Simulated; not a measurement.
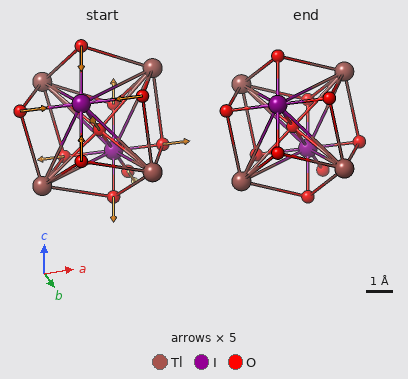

The structure of a crystal of TlIO₃ (built on the CsInF3-225 type type) before (left) and after (right) a relaxation, at one scale. The orange arrows give the displacements (the part carried along by the change of the cell is left out), magnified 5 times.

Style: ball-and-stick. Shown: the atoms within 4.2 Å of the atom that moves most (axes of the conventional cell (4 times the calculation's cell)), from a free direction. Lengths and directions refer to the drawn axes.

The calculation used an electronic-structure code, DFT, PBEsol, plane waves, PAW. (plane-wave cutoff 420 eV; k-point mesh 4 × 4 × 4; occupations fermi dirac; smearing width 0.03 eV; no spin polarisation; cell and atoms relaxed; force threshold 0.01 eV/Å; at most 120 steps)

What changed between the two?

Answer. After 5 accepted moves (7 points after the start) the energy has fallen by 236 meV per atom. The largest force component goes from 0.39 to 0.00067 eV/Å. Pressure: −10.48 GPa at the start and 0.00 GPa at the end. The SCF was repeated twice at an unchanged geometry on a basis and grid sized afresh for the cell, which shifted the energy by 3.8 meV per atom at most. The largest moves relative to the cell, 0.23 Å, are those of O atoms. Tl and I stay in place. Cell: a = b = c 9.006 → 8.395 Å (−6.8 %). Volume −19.0 %. Among the contacts that change: I–O 2.495 → 2.099 Å, I–Tl 3.900 → 3.635 Å, O–Tl 3.194 → 2.968 Å, I–O 2.008 → 2.099 Å. The space group (tolerance 0.01 Å) goes from Fm-3m (No. 225) to Pm-3m (No. 221). Cost: 14 s on 4 threads of Arm Neoverse V1 (shared host), peak memory 0.64 GiB.
